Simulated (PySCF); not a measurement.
CH8NSi2 (doublet)

```csv
atom,x (Å),y (Å),z (Å)
C,-1.3729,-1.0566,0.0800
Si,-0.5527,0.6279,-0.2253
N,-0.5841,1.5754,1.1125
Si,1.7697,-0.0346,-0.2029
H,-2.4507,-0.9576,0.0093
H,-1.0560,-1.8057,-0.6402
H,-1.1390,-1.4173,1.0749
H,-0.8001,0.9949,-1.6348
H,-0.4843,2.5777,1.0950
H,2.1328,-0.6633,1.0580
H,2.5797,1.1506,-0.4602
H,1.9589,-0.9921,-1.2923
```

Geometry: GFN2-xTB.

Method: PySCF, UKS B3LYP, pcH-1 on C H N Si, non-relativistic, mean-field spin-orbit, GIAO.

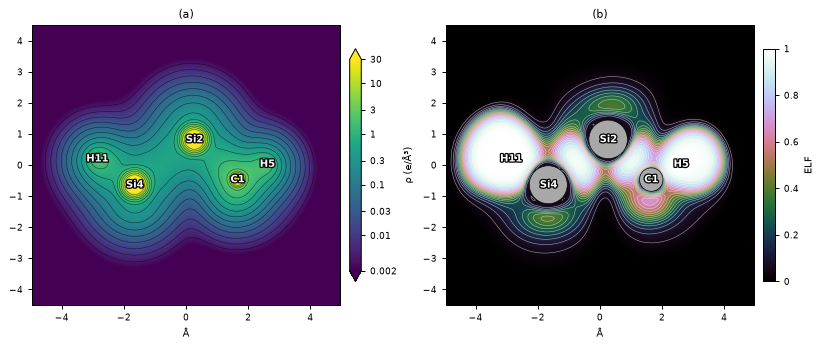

Figure 1. (a) electron density; (b) electron localisation function on the plane of atoms Si2, Si4 and H11. Grey discs cover the atomic cores in the ELF map.

Question: What does the map show?

Answer: The section cuts through C, Si and H sites.
C–Si (1.90 Å): ρ is about 0.92 e/Å³ halfway; the ELF peaks at about 0.95 between the atoms, as expected for a shared electron pair.
Si–Si (2.42 Å): ρ at the midpoint is about 0.55 e/Å³; the ELF peaks at about 1 between the atoms; localised, covalent bonding.
C–H (1.08 Å): the density is about 2 e/Å³ at the midpoint; the ELF climbs to about 1 towards the hydrogen, as it does in any bond to H; an ordinary covalent bond to hydrogen.
Si–H (1.46 Å): ρ at the midpoint is about 0.81 e/Å³; the ELF climbs to about 1 towards the hydrogen.

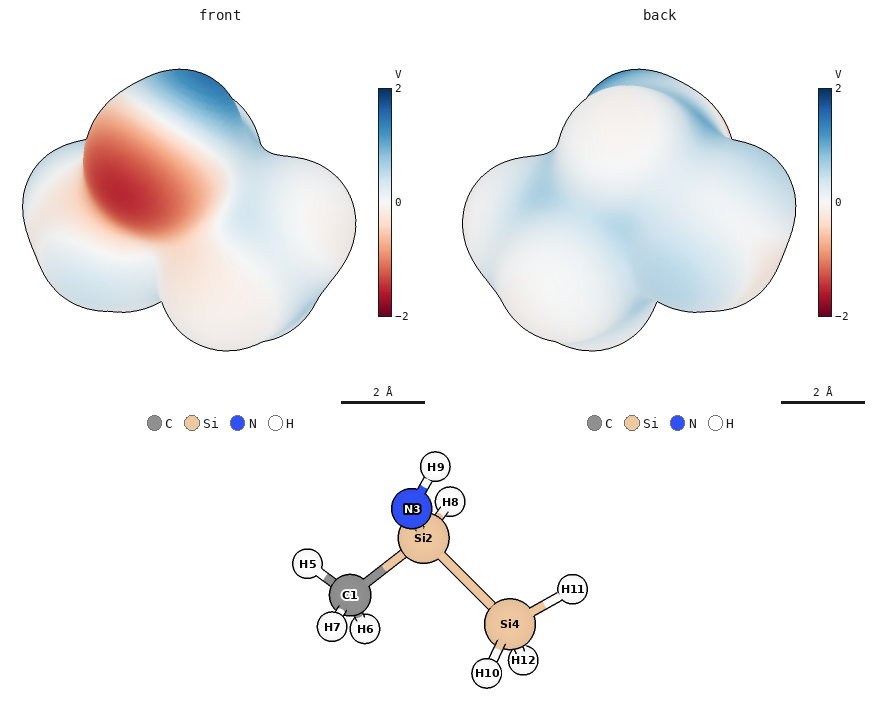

Figure 2. The electrostatic potential painted on the density surface at 0.001 e/bohr³, seen from the front and from behind; the colour scale runs from red (negative) to blue (positive). The bare structure is drawn below in the same view.

Question: Which sites attract a positive test charge, and which a negative one?

Answer: A positive charge is drawn to the negative regions and a negative charge to the positive ones. The most negative region (about −1.5 V) lies over N3, the most positive (about +1.4 V) over H9. N3 is a likely acceptor of a hydrogen bond.

Time and hardware: the PySCF run behind this (12 atoms in its input) took 32 s of wall time on one thread of Arm Neoverse V1, with a peak memory of 0.75 GiB. The host was shared with other jobs.
